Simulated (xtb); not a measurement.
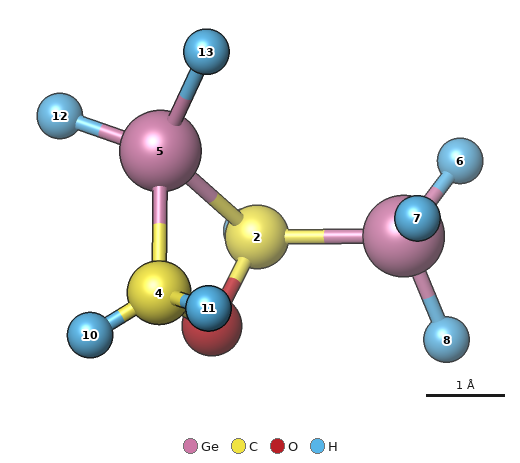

Fig. 1: The starting structure (ball-and-stick view, seen at a tilt; atoms are numbered from 1 in the order of the input). Sticks mark near contacts. Bond lengths as drawn: C–Ge 1.95 to 2.00 Å, C–H 0.97 to 1.16 Å, C–O 1.40 to 1.46 Å and Ge–H 1.36 to 1.72 Å.

**C2H8Ge2O: geometry relaxation (part 1 of 4)**

- system: C2H8Ge2O, SMILES [GeH3][CH]1O[CH2][GeH2]1
- method: GFN1-xTB (xtb 6.7.1 later snapshot)

### What the program printed
```
* xtb version 6.7.1
   ID    Z sym.   atoms
    1   32 ge     1, 5
    2    6 c      2, 4
    3    8 o      3
    4    1 h      6-13

           -------------------------------------------------
          |                Calculation Setup                |
           -------------------------------------------------

          program call               : xtb coord --gfn 1 -o normal -I detailed.inp -P 1
          coordinate file            : coord
          omp threads                :                     1

molecular fragmentation (1/2 indicates fragments):
1111111111112
# atoms in fragment 1/2:    12     1
 fragment masses (1/2) :      192.33        1.01
CMA distance (Bohr)    :   4.845
constraining FC (au)   :  0.0500

           -------------------------------------------------
          |                 G F N 1 - x T B                 |
           -------------------------------------------------

      * Hamiltonian:
        H0-scaling (s, p, d)           1.850000    2.250000    2.000000
        zeta-weighting                 0.000000
      * Dispersion:
        s8                             2.400000
        a1                             0.630000
        a2                             5.000000
        s9                             0.000000
      * Repulsion:
        kExp                           1.500000
        rExp                           1.000000
      * Coulomb:
        alpha                          2.000000
        third order                    atomic
        anisotropic                    false
      * Halogen bond correction:
        rad-scale                      1.300000
        damping                        0.440000

          ...................................................
          :                      SETUP                      :
          :.................................................:
          :  # basis functions                  48          :
          :  # atomic orbitals                  46          :
          :  # shells                           28          :
          :  # electrons                        30          :
          :  # halogen bonds                     0          :
          :  max. iterations                   250          :
          :  Hamiltonian                  GFN1-xTB          :
          :  restarted?                      false          :
          :  GBSA solvation                  false          :
          :  PC potential                    false          :
          :  electronic temp.          300.0000000     K    :
          :  accuracy                    1.0000000          :
          :  -> integral cutoff          0.2500000E+02      :
          :  -> integral neglect         0.1000000E-07      :
          :  -> SCF convergence          0.1000000E-05 Eh   :
          :  -> wf. convergence          0.2000000E-04 e    :
          :  Broyden damping             0.4000000          :
          :  net charge                          0          :
          :  unpaired electrons                  0          :
          ...................................................

 iter      E             dE          RMSdq      gap      omega  full diag
   1    -16.4001413 -0.164001E+02  0.643E+00    5.67       0.0  T
   2    -16.5773825 -0.177241E+00  0.356E+00    3.38       1.0  T
   3    -16.5450497  0.323327E-01  0.245E+00    5.15       1.0  T
   4    -16.6048197 -0.597700E-01  0.626E-01    3.93       1.0  T
   5    -16.6074391 -0.261933E-02  0.406E-01    4.12       1.0  T
   6    -16.6160257 -0.858661E-02  0.713E-02    4.16       1.0  T
   7    -16.6160531 -0.273625E-04  0.328E-02    4.15       1.0  T
   8    -16.6160609 -0.789350E-05  0.665E-03    4.14       4.2  T
   9    -16.6160613 -0.360733E-06  0.190E-03    4.14      14.6  T
  10    -16.6160614 -0.571362E-07  0.983E-04    4.14      28.2  T
  11    -16.6160614 -0.164912E-07  0.137E-04    4.14     202.4  T
  12    -16.6160614 -0.369589E-09  0.277E-05    4.14    1002.1  T

   *** convergence criteria satisfied after 12 iterations ***

         #    Occupation            Energy/Eh            Energy/eV
      -------------------------------------------------------------
         1        2.0000           -0.7908086             -21.5190
       ...           ...                  ...                  ...
         9        2.0000           -0.5015386             -13.6476
        10        2.0000           -0.4900850             -13.3359
        11        2.0000           -0.4884579             -13.2916
        12        2.0000           -0.4856400             -13.2149
        13        2.0000           -0.4468864             -12.1604
        14        2.0000           -0.4424977             -12.0410
        15        2.0000           -0.4191276             -11.4050 (HOMO)
        16                         -0.2670076              -7.2656 (LUMO)
        17                         -0.2617551              -7.1227
        18                         -0.2232647              -6.0753
        19                         -0.2038401              -5.5468
        20                         -0.1982390              -5.3944
       ...                                ...                  ...
        46                          0.7824430              21.2914
      -------------------------------------------------------------
                  HL-Gap            0.1521200 Eh            4.1394 eV
             Fermi-level           -0.3430676 Eh           -9.3353 eV

 SCC (total)                   0 d,  0 h,  0 min,  0.010 sec
 SCC setup                      ...        0 min,  0.000 sec (  0.676%)
 Dispersion                     ...        0 min,  0.000 sec (  0.318%)
 classical contributions        ...        0 min,  0.000 sec (  0.080%)
 integral evaluation            ...        0 min,  0.002 sec ( 21.566%)
 iterations                     ...        0 min,  0.004 sec ( 36.519%)
 molecular gradient             ...        0 min,  0.004 sec ( 39.876%)
 printout                       ...        0 min,  0.000 sec (  0.869%)

         :::::::::::::::::::::::::::::::::::::::::::::::::::::
         ::                     SUMMARY                     ::
         :::::::::::::::::::::::::::::::::::::::::::::::::::::
         :: total energy             -16.458823642463 Eh    ::
         :: gradient norm              0.230016659188 Eh/a0 ::
         :: HOMO-LUMO gap              4.139396378267 eV    ::
         ::.................................................::
         :: SCC energy               -16.616061380896 Eh    ::
         :: -> electrostatic           0.070721765063 Eh    ::
         :: repulsion energy           0.162085529527 Eh    ::
         :: dispersion energy         -0.004847791094 Eh    ::
         :: halogen bond corr.         0.000000000000 Eh    ::
         :: add. restraining           0.000000000000 Eh    ::
         :: total charge              -0.000000000000 e     ::
         :::::::::::::::::::::::::::::::::::::::::::::::::::::

      -----------------------------------------------------------
     |                   =====================                   |
     |                        A N C O P T                        |
     |                   =====================                   |
     |               Approximate Normal Coordinate               |
     |                Rational Function Optimizer                |
      -----------------------------------------------------------

          ...................................................
          :                      SETUP                      :
          :.................................................:
          :   optimization level            normal          :
          :   max. optcycles                   200          :
          :   ANC micro-cycles                  20          :
          :   degrees of freedom                33          :
          :.................................................:
          :   RF solver                   davidson          :
          :   write xtbopt.log                true          :
          :   linear?                        false          :
          :   energy convergence         0.5000000E-05 Eh   :
          :   grad. convergence          0.1000000E-02 Eh/α :
          :   maximum RF displ.          1.0000000          :
          :   Hlow (freq-cutoff)         0.1000000E-01      :
          :   Hmax (freq-cutoff)         5.0000000          :
          :   S6 in model hess.         20.0000000          :
          ...................................................

generating ANC from exact Hessian ...
Using Lindh-Hessian (2007)
 Shifting diagonal of input Hessian by    8.5566947316425401E-003
 Lowest  eigenvalues of input Hessian
    0.000000    0.000000    0.000000    0.000000    0.000000    0.000000
    0.010000    0.012481    0.015009    0.018364    0.021490    0.024020
    0.030542    0.034586    0.039220    0.042857    0.051203    0.058835
 Highest eigenvalues
    1.036716    1.106915    1.230256    1.377680    1.567928    1.623946

........................................................................
.............................. CYCLE    1 ..............................
........................................................................

 iter      E             dE          RMSdq      gap      omega  full diag
   1    -16.6160614 -0.166161E+02  0.653E-06    4.14       0.0  T
   2    -16.6160614  0.170530E-12  0.447E-06    4.14    6206.8  T
   3    -16.6160614 -0.625278E-12  0.285E-06    4.14    9726.9  T
     SCC iter.                  ...        0 min,  0.001 sec
     gradient                   ...        0 min,  0.004 sec
 * total energy  :   -16.4588236 Eh     change       -0.1389111E-10 Eh
   gradient norm :     0.2300167 Eh/α   predicted     0.0000000E+00 (-100.00%)
   displ. norm   :     0.3305993 α      lambda       -0.5394820E-01
   maximum displ.:     0.1153459 α      in ANC's #17, #21, #13, ...

........................................................................
.............................. CYCLE    2 ..............................
........................................................................

 iter      E             dE          RMSdq      gap      omega  full diag
   1    -16.6131194 -0.166131E+02  0.239E-01    4.18       0.0  T
   2    -16.6131123  0.711281E-05  0.156E-01    4.18       1.0  T
   3    -16.6130318  0.804594E-04  0.986E-02    4.20       1.0  T
   4    -16.6135433 -0.511413E-03  0.228E-02    4.18       1.2  T
   5    -16.6135478 -0.456176E-05  0.888E-03    4.19       3.1  T
   6    -16.6135495 -0.166228E-05  0.248E-03    4.18      11.2  T
   7    -16.6135495 -0.191410E-07  0.599E-04    4.19      46.3  T
   8    -16.6135495 -0.236176E-08  0.940E-05    4.19     295.2  T
   9    -16.6135495 -0.197815E-10  0.382E-05    4.19     725.5  T
     SCC iter.                  ...        0 min,  0.002 sec
     gradient                   ...        0 min,  0.004 sec
 * total energy  :   -16.4931551 Eh     change       -0.3433145E-01 Eh
   gradient norm :     0.0664269 Eh/α   predicted    -0.2992227E-01 ( -12.84%)
   displ. norm   :     0.2435224 α      lambda       -0.9478424E-02
   maximum displ.:     0.0812116 α      in ANC's #17, #6, #15, ...

........................................................................
.............................. CYCLE    3 ..............................
........................................................................

 iter      E             dE          RMSdq      gap      omega  full diag
   1    -16.6147541 -0.166148E+02  0.147E-01    4.20       0.0  T
   2    -16.6147139  0.402611E-04  0.113E-01    4.18       1.0  T
   3    -16.6148905 -0.176666E-03  0.508E-02    4.20       1.0  T
   4    -16.6149865 -0.959846E-04  0.136E-02    4.19       2.0  T
   5    -16.6149890 -0.245100E-05  0.451E-03    4.19       6.2  T
   6    -16.6149890 -0.941559E-07  0.116E-03    4.19      23.8  T
   7    -16.6149890 -0.958789E-09  0.336E-04    4.19      82.6  T
   8    -16.6149891 -0.309048E-08  0.852E-05    4.19     325.4  T
   9    -16.6149891 -0.133419E-09  0.212E-05    4.19    1309.6  T
     SCC iter.                  ...        0 min,  0.002 sec
     gradient                   ...        0 min,  0.004 sec
 * total energy  :   -16.4978001 Eh     change       -0.4644965E-02 Eh
   gradient norm :     0.0226168 Eh/α   predicted    -0.5020263E-02 (   8.08%)
   displ. norm   :     0.1605246 α      lambda       -0.2087306E-02
   maximum displ.:     0.0811694 α      in ANC's #13, #3, #6, ...

........................................................................
.............................. CYCLE    4 ..............................
........................................................................

 iter      E             dE          RMSdq      gap      omega  full diag
   1    -16.6093214 -0.166093E+02  0.773E-02    4.19       0.0  T
   2    -16.6093672 -0.458293E-04  0.535E-02    4.26       1.0  T
   3    -16.6094136 -0.463139E-04  0.210E-02    4.22       1.3  T
   4    -16.6094135  0.754785E-07  0.114E-02    4.23       2.4  T
   5    -16.6094188 -0.531275E-05  0.313E-03    4.23       8.9  T
   6    -16.6094189 -0.120640E-06  0.959E-04    4.23      28.9  T
   7    -16.6094189 -0.181412E-08  0.335E-04    4.23      82.8  T
   8    -16.6094189 -0.910617E-09  0.463E-05    4.23     599.2  T
   9    -16.6094189 -0.311076E-10  0.105E-05    4.23    2646.8  T
     SCC iter.                  ...        0 min,  0.002 sec
     gradient                   ...        0 min,  0.004 sec
 * total energy  :   -16.4986776 Eh     change       -0.8775837E-03 Eh
   gradient norm :     0.0098139 Eh/α   predicted    -0.1070545E-02 (  21.99%)
   displ. norm   :     0.0945607 α      lambda       -0.2906112E-03
   maximum displ.:     0.0518966 α      in ANC's #3, #1, #4, ...

........................................................................
.............................. CYCLE    5 ..............................
........................................................................

 iter      E             dE          RMSdq      gap      omega  full diag
   1    -16.6097469 -0.166097E+02  0.102E-02    4.23       0.0  T
   2    -16.6097472 -0.327809E-06  0.673E-03    4.23       4.1  T
   3    -16.6097482 -0.102144E-05  0.271E-03    4.23      10.2  T
   4    -16.6097484 -0.237661E-06  0.201E-03    4.23      13.8  T
   5    -16.6097485 -0.923536E-07  0.427E-04    4.23      65.0  T
   6    -16.6097485 -0.201170E-08  0.206E-04    4.23     134.8  T
   7    -16.6097485 -0.500545E-09  0.402E-05    4.23     689.7  T
   8    -16.6097485 -0.114362E-10  0.111E-05    4.23    2504.7  T
     SCC iter.                  ...        0 min,  0.002 sec
     gradient                   ...        0 min,  0.004 sec
 * total energy  :   -16.4989155 Eh     change       -0.2378904E-03 Eh
   gradient norm :     0.0062141 Eh/α   predicted    -0.1466067E-03 ( -38.37%)
   displ. norm   :     0.2713062 α      lambda       -0.4981939E-03
   maximum displ.:     0.1781901 α      in ANC's #3, #1, #4, ...

........................................................................
.............................. CYCLE    6 ..............................
........................................................................

 iter      E             dE          RMSdq      gap      omega  full diag
   1    -16.6097329 -0.166097E+02  0.187E-02    4.21       0.0  T
   2    -16.6097363 -0.341133E-05  0.133E-02    4.22       2.1  T
   3    -16.6097420 -0.569612E-05  0.331E-03    4.22       8.4  T
   4    -16.6097421 -0.816399E-07  0.302E-03    4.21       9.2  T
   5    -16.6097424 -0.264895E-06  0.857E-04    4.22      32.4  T
   6    -16.6097424 -0.526197E-08  0.261E-04    4.22     106.3  T
   7    -16.6097424 -0.543494E-09  0.291E-05    4.22     952.3  T
   8    -16.6097424 -0.463274E-11  0.646E-06    4.22    4294.7  T
     SCC iter.                  ...        0 min,  0.002 sec
     gradient                   ...        0 min,  0.004 sec
 * total energy  :   -16.4992474 Eh     change       -0.3318731E-03 Eh
   gradient norm :     0.0043821 Eh/α   predicted    -0.2674335E-03 ( -19.42%)
   displ. norm   :     0.2155104 α      lambda       -0.1990277E-03
   maximum displ.:     0.1366484 α      in ANC's #3, #1, #4, ...
```

Run time: the xtb run behind this (13 atoms in its input) took 0.15 s on one thread of Arm Neoverse V2. The command was `xtb coord --gfn 1 -o normal -I detailed.inp -P 1 > run.log 2> xtb.err`. The host was shared with other jobs.
